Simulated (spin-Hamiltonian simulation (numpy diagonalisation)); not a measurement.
# A nitrogen-centred radical: resonance fields against angle

Each point is a computed resonance of a nitrogen-centred radical at 9.4 GHz for one direction of the field in the zy plane. Spin S = 1/2; g = 2.0079, 2.0050 and 2.0022 along x, y and z; A⊥(¹⁴N) = 13.2 MHz and A∥(¹⁴N) = 99.7 MHz.

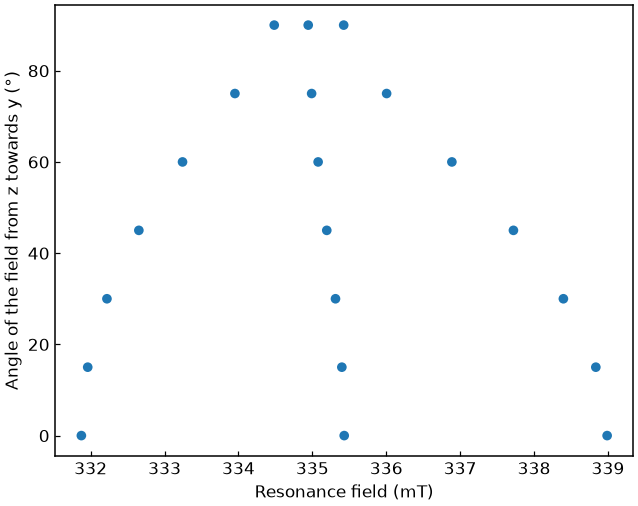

The ¹⁴N nucleus, with spin 1, splits the resonance into three. With the field along z the lines run from 331.9 to 339.0 mT, so |A| = g μ_B ΔB/h = 99.7 MHz for a mean step of 3.56 mT. With the field along y the lines run from 334.5 to 335.4 mT, so |A| = g μ_B ΔB/h = 13.2 MHz for a mean step of 0.47 mT.
